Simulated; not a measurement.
# Amorphous Ge₃₄Se₆₆: density of states

Amorphous Ge₃₄Se₆₆. The cell has 80 atoms. It was melted and quenched with a machine-learned potential, then relaxed with the functional used here. Computed with PBE (a plane-wave cutoff of 420 eV and the Γ point alone). The curves show what each element contributes.

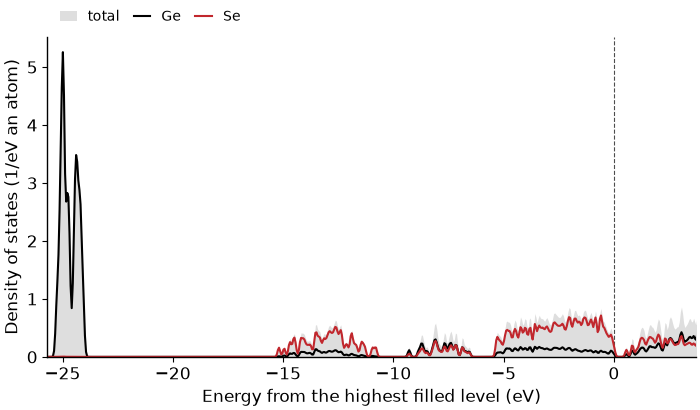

Filled and empty levels are 0.6 eV apart. Only the Γ point was run; other k-points may narrow this a little. The uppermost 1.5 eV of filled states are mostly Se p (about 85 %). In the first eV above the gap, Se p has the largest share (about 60 %). Gaps from PBE are as a rule too small. Another cell of the same composition would give somewhat different levels, above all at the edges of the gap, where single levels can stand apart from the rest.

Run time: 55 s on 4 threads of Arm Neoverse V1, shared host (SCF and DOS, PBE+D3(BJ), Ge27Se53, 80 atoms, k-mesh 1×1×1, cutoff 420 eV).
